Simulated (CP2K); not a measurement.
**SnHCl3O (SMILES [OH][Sn]([Cl])([Cl])[Cl]) at GFN2-xTB**

What is the vertical ionisation energy of SnHCl3O at GFN2-xTB? 

The results are computed with CP2K 2026.2.

5 further runs of the same task are left out: 3 that didn't finish, 2 set aside as unsound or not needed. Runs told in other sessions of the task aren't counted.

## (1) The system as given

SnHCl3O: 6 atoms, total charge 0, spin state singlet. SMILES: `[OH][Sn]([Cl])([Cl])[Cl]`. Geometry: relaxed at PBE0-D4/def2-TZVP.

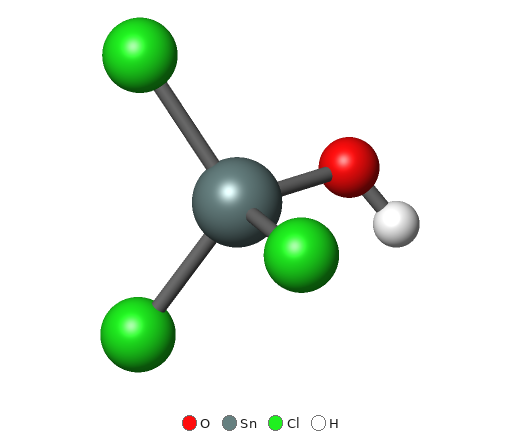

The structure, seen from a chosen angle (oxygen red, tin teal, chlorine green, hydrogen white).

## (2) The energy at GFN2-xTB

The input, qs.inp:

```
&GLOBAL
    PROJECT_NAME qs
    RUN_TYPE ENERGY
    PRINT_LEVEL MEDIUM
&END GLOBAL
&FORCE_EVAL
    METHOD QUICKSTEP
    &DFT
        &QS
            METHOD XTB
            EPS_DEFAULT 1.0E-10
            &XTB
                GFN_TYPE TBLITE
                &TBLITE
                    METHOD GFN2
                &END TBLITE
                CHECK_ATOMIC_CHARGES F
            &END XTB
        &END QS
        &POISSON
            PERIODIC NONE
            POISSON_SOLVER ANALYTIC
        &END POISSON
        &SCF
            SCF_GUESS ATOMIC
            EPS_SCF 1.0E-07
            MAX_SCF 150
            ADDED_MOS 8
            &DIAGONALIZATION
                ALGORITHM STANDARD
            &END DIAGONALIZATION
            &MIXING
                METHOD DIRECT_P_MIXING
                ALPHA 0.4
            &END MIXING
            &SMEAR ON
                METHOD FERMI_DIRAC
                ELECTRONIC_TEMPERATURE [K] 300
            &END SMEAR
        &END SCF
        &PRINT
            &MOMENTS
                PERIODIC F
                REFERENCE COM
                MAX_MOMENT 1
            &END MOMENTS
            &MO ON
                ENERGIES T
                OCCUPATION_NUMBERS T
                NDIGITS 6
                &EACH
                    QS_SCF 0
                &END EACH
                ADD_LAST NUMERIC
            &END MO
            &HIRSHFELD OFF
            &END HIRSHFELD
        &END PRINT
    &END DFT
    &SUBSYS
        &CELL
            ABC 11.3 11.1 10.9
            PERIODIC NONE
        &END CELL
        &COORD
            O     -0.674300     0.477500     1.363600
            Sn     0.251900    -0.201000    -0.189900
            Cl     1.931200    -1.529700     0.595300
            Cl    -1.175400    -1.411300    -1.519500
            Cl     1.105000     1.525900    -1.439200
            H     -1.396100     1.074500     1.143600
        &END COORD
        &TOPOLOGY
            &CENTER_COORDINATES
            &END CENTER_COORDINATES
        &END TOPOLOGY
    &END SUBSYS
&END FORCE_EVAL
```

Started as:

```bash
$ OMP_NUM_THREADS=1 cp2k.psmp -i qs.inp -o qs.out
```

Standard output:

```text
CP2K| version string:                                       CP2K version 2026.2
 CP2K| Input file name                                                    qs.inp

 GLOBAL| Basis set file name                                           BASIS_SET
 GLOBAL| Potential file name                                           POTENTIAL
 GLOBAL| Coordinate file name                                      __STD_INPUT__
 GLOBAL| Method name                                                        CP2K
 GLOBAL| Project name                                                         qs
 GLOBAL| Run type                                                         ENERGY
 GLOBAL| FFT library                                                       FFTW3
 GLOBAL| Diagonalization library                                       ScaLAPACK
 GLOBAL| Global print level                                               MEDIUM
 GLOBAL| Total number of message passing processes                             1
 GLOBAL| Number of threads for this process                                    1
 GLOBAL| CPU model name                                                  UNKNOWN

 CELL| Volume [angstrom^3]:                                          1367.187000
 CELL| Vector a [angstrom]:      11.300     0.000     0.000   |a| =    11.300000
 CELL| Vector b [angstrom]:       0.000    11.100     0.000   |b| =    11.100000
 CELL| Vector c [angstrom]:       0.000     0.000    10.900   |c| =    10.900000
 CELL| Angle (b,c), alpha [degree]:                                    90.000000
 CELL| Angle (a,c), beta  [degree]:                                    90.000000
 CELL| Angle (a,b), gamma [degree]:                                    90.000000
 CELL| Numerically orthorhombic:                                             YES
 CELL| Periodicity                                                          NONE

 GENERATE|  Preliminary Number of Bonds generated:                             0
 GENERATE|  Achieved consistency in connectivity generation.

                  #####   #####        #     #   #     #       #
                 #     # #     #      #    ##### #     #   # #####  ####
                 #     # #           #       #   ###   #       #   #    #
                 #     #  #####     #        #   #  #  #   #   #   ######
                 #   # #       #   #         #   #   # #   #   #   #
                 #    #  #     #  #          #   #  #  # # #   #    #   #
                  #### #  #####  #           #   ###   ##  #   #     ###

                                   GFN2-xTB
                                 Version 0.0

 xTB| Parameter file                                             xTB1_parameters
 xTB| Basis expansion STO-NG                                                   6
 xTB| Basis expansion STO-NG for Hydrogen                                      4
 xTB| Repulsive pair potential accuracy                               0.1000E-09
 xTB| Repulsive enhancement factor                                      0.000000
 xTB| Halogen interaction potential                                            T
 xTB| Halogen interaction potential cutoff radius                         20.000
 xTB| Nonbonded interactions                                                   F
 xTB| vdW potential type:                                              DFTD3(BJ)
 xTB| D3 Dispersion: Parameter                                         dftd3.dat
 xTB| Huckel constants ks kp kd                        1.850     2.250     2.000
 xTB| Huckel constants ksp k2sh                                  2.080     2.850
 xTB| Mataga-Nishimoto exponent                                            2.000
 xTB| Repulsion potential exponent                                         1.500
 xTB| Coordination number scaling kcn(s) kcn(p) kc     0.006    -0.003    -0.005
 xTB| Electronegativity scaling                                           -0.007
 xTB| Halogen potential scaling kxr kx2                          1.300     0.440
 xTB| SCC mixer:                                                       AUTO
 xTB| tblite accuracy:                                                 1.000E+00
 xTB| tblite SCC mixer damping:                                            0.400
 xTB| tblite SCC mixer iterations:                                           250
 xTB| tblite SCC mixer memory:                                               250
 xTB| tblite SCC mixer solver:                                         GVD
 xTB| tblite SCC mixer omega0:                                         1.000E-02
 xTB| tblite SCC mixer min weight:                                     1.000E+00
 xTB| tblite SCC mixer max weight:                                     1.000E+05
 xTB| tblite SCC mixer weight factor:                                  1.000E-02

 ATOMIC KIND INFORMATION

  1. Atomic kind: O                                     Number of atoms:       1

     Orbital Basis Set                                                 O _STO-4G

       Number of orbital shell sets:                                           2
       Number of orbital shells:                                               2
       Number of primitive Cartesian functions:                                8
       Number of Cartesian basis functions:                                    4
       Number of spherical basis functions:                                    4
       Norm type:                                                              3

     AE Potential information for                                         Oxygen
       Gaussian exponent of the core charge distribution:               3.753049
       Electronic configuration (s p d ...):                       2   4   0   0

[... 115 lines left out ...]
 SCF WAVEFUNCTION OPTIMIZATION

  Step     Update method      Time    Convergence         Total energy    Change
  ------------------------------------------------------------------------------
     1 TBLite/Diag 0.40E+00    0.0     1.26772335        -3.4769102557 -3.48E+00
     2 TBLite/Diag 0.40E+00    0.0     2.12608295       -13.3944639346 -9.92E+00
     3 TBLite/Diag 0.40E+00    0.0     0.55804619       -18.0918052412 -4.70E+00
     4 TBLite/Diag 0.40E+00    0.0     1.20963770       -20.4072697658 -2.32E+00
     5 TBLite/Diag 0.40E+00    0.0     0.40809546       -19.9755097013  4.32E-01
     6 TBLite/Diag 0.40E+00    0.0     0.05531377       -20.0726746144 -9.72E-02
     7 TBLite/Diag 0.40E+00    0.0     0.11918258       -20.2612488148 -1.89E-01
     8 TBLite/Diag 0.40E+00    0.0     0.19039130       -20.4425759336 -1.81E-01
     9 TBLite/Diag 0.40E+00    0.0     0.02135263       -20.4397939066  2.78E-03
    10 TBLite/Diag 0.40E+00    0.0     0.02399499       -20.4421793216 -2.39E-03
    11 TBLite/Diag 0.40E+00    0.0     0.00668816       -20.4426339184 -4.55E-04
    12 TBLite/Diag 0.40E+00    0.0     0.00225277       -20.4426646274 -3.07E-05
    13 TBLite/Diag 0.40E+00    0.0     0.00540302       -20.4425766400  8.80E-05
    14 TBLite/Diag 0.40E+00    0.0     0.00073295       -20.4426132811 -3.66E-05
    15 TBLite/Diag 0.40E+00    0.0     0.00453863       -20.4426473493 -3.41E-05
    16 TBLite/Diag 0.40E+00    0.0     0.00118769       -20.4426705372 -2.32E-05
    17 TBLite/Diag 0.40E+00    0.0     0.00014959       -20.4426715782 -1.04E-06
    18 TBLite/Diag 0.40E+00    0.0     0.00096332       -20.4426776323 -6.05E-06
    19 TBLite/Diag 0.40E+00    0.0     0.00017535       -20.4426777309 -9.86E-08
    20 TBLite/Diag 0.40E+00    0.0     0.00003432       -20.4426776667  6.42E-08
    21 TBLite/Diag 0.40E+00    0.0     0.00009426       -20.4426777888 -1.22E-07
    22 TBLite/Diag 0.40E+00    0.0     0.00001592       -20.4426777956 -6.84E-09
    23 TBLite/Diag 0.40E+00    0.0     0.00001258       -20.4426777963 -6.55E-10
    24 TBLite/Diag 0.40E+00    0.0     0.00000617       -20.4426777964 -1.16E-10
    25 TBLite/Diag 0.40E+00    0.0     0.00000199       -20.4426777964 -3.13E-13
    26 TBLite/Diag 0.40E+00    0.0     0.00000083       -20.4426777964 -6.38E-12
    27 TBLite/Diag 0.40E+00    0.0     0.00000015       -20.4426777964 -3.55E-14
    28 TBLite/Diag 0.40E+00    0.0     0.00000005       -20.4426777964 -3.91E-14

  *** SCF run converged in    28 steps ***

  Core Hamiltonian energy:                                    -20.46767748644912
  Repulsive potential energy:                                   0.02409042706797
  Electrostatic energy:                                         0.00720702105281
  Self-consistent dispersion energy:                           -0.00630574321816
  Non-self consistent dispersion energy:                        0.00000798514927
  Correction for halogen bonding:                               0.00000000000000
  Electronic entropic energy:                                  -0.00000000000000
  Fermi energy:                                                -0.37350283793024

  Total energy:                                               -20.44267779639724
  Total energy (extrapolated to T->0):                        -20.44267779639724

 MULLIKEN POPULATION ANALYSIS

  # Atom   Element   Kind        Atomic population                    Net charge
       1     O          1                 6.466586                     -0.466586
       2     Sn         2                 3.509326                      0.490674
       3     Cl         3                 7.089756                     -0.089756
       4     Cl         3                 7.127977                     -0.127977
       5     Cl         3                 7.129133                     -0.129133
       6     H          4                 0.677222                      0.322778
 # Total charge                          32.000000                     -0.000000

 TB_DIPOLE| Dipole type                                             non-periodic
 TB_DIPOLE| Ref. Point [Bohr]      10.82457714       9.98175903       9.79555160
 TB_DIPOLE| Moment [a.u.]          -0.33640105       0.27641941      -0.06313223
 TB_DIPOLE| Moment [Debye]         -0.85504611       0.70258800      -0.16046611
 TB_DIPOLE| Derivative [a.u.]       0.00000000       0.00000000       0.00000000

 MO| EIGENVALUES AND OCCUPATION NUMBERS
 MO|
 MO|  Index      Eigenvalue [a.u.]        Eigenvalue [eV]             Occupation
 MO|      1              -1.077988             -29.333555               2.000000
 MO|      2              -1.073197             -29.203185               2.000000
 MO|      3              -1.072272             -29.178014               2.000000
[... 37 lines of this table left out ...]
 MO|     41               0.656859              17.874047               0.000000
 MO| Sum:                                                              32.000000
 MO| E(Fermi):           -0.373503 a.u.        -10.163529 eV
 MO| Band gap:            0.115397 a.u.          3.140106 eV

 ENERGY| Total FORCE_EVAL ( QS ) energy [hartree]            -20.442677796397241

 MEMORY| Estimated peak process memory [MiB]                                 140

 -------------------------------------------------------------------------------
 ----                             MULTIGRID INFO                            ----
 -------------------------------------------------------------------------------
 total grid count     :          1122              cutoff [a.u.]            1.00

 -------------------------------------------------------------------------------
 -                                                                             -
 -                                T I M I N G                                  -
 -                                                                             -
 -------------------------------------------------------------------------------
 SUBROUTINE                       CALLS  ASD         SELF TIME        TOTAL TIME
                                MAXIMUM       AVERAGE  MAXIMUM  AVERAGE  MAXIMUM
 CP2K                                 1  1.0    0.003    0.003    0.065    0.065
 qs_energies                          1  2.0    0.000    0.000    0.055    0.055
 scf_env_do_scf                       1  3.0    0.000    0.000    0.052    0.052
 scf_env_do_scf_inner_loop           28  4.0    0.005    0.005    0.051    0.051
 qs_scf_new_mos                      28  5.0    0.000    0.000    0.037    0.037
 calculate_dm_sparse                 29  6.0    0.000    0.000    0.019    0.019
 cp_dbcsr_plus_fm_fm_t               29  7.0    0.000    0.000    0.019    0.019
 dbcsr_multiply_generic              29  8.0    0.001    0.001    0.014    0.014
 eigensolver                         29  6.0    0.001    0.001    0.009    0.009
 make_m2s                            58  9.0    0.000    0.000    0.007    0.007
 cp_fm_syevd                         29  7.0    0.007    0.007    0.007    0.007
 copy_dbcsr_to_fm                    57  6.4    0.000    0.000    0.006    0.006
 qs_ks_update_qs_env                 28  5.0    0.000    0.000    0.006    0.006
 qs_diis_b_step                      27  6.0    0.000    0.000    0.006    0.006
 qs_init_subsys                       1  2.0    0.003    0.003    0.006    0.006
 -------------------------------------------------------------------------------

 -------------------------------------------------------------------------------
```

Run time: 0.3 s. Hardware: 1 thread of Arm Neoverse V1, shared host.

(Continued in part 2 of 2.)
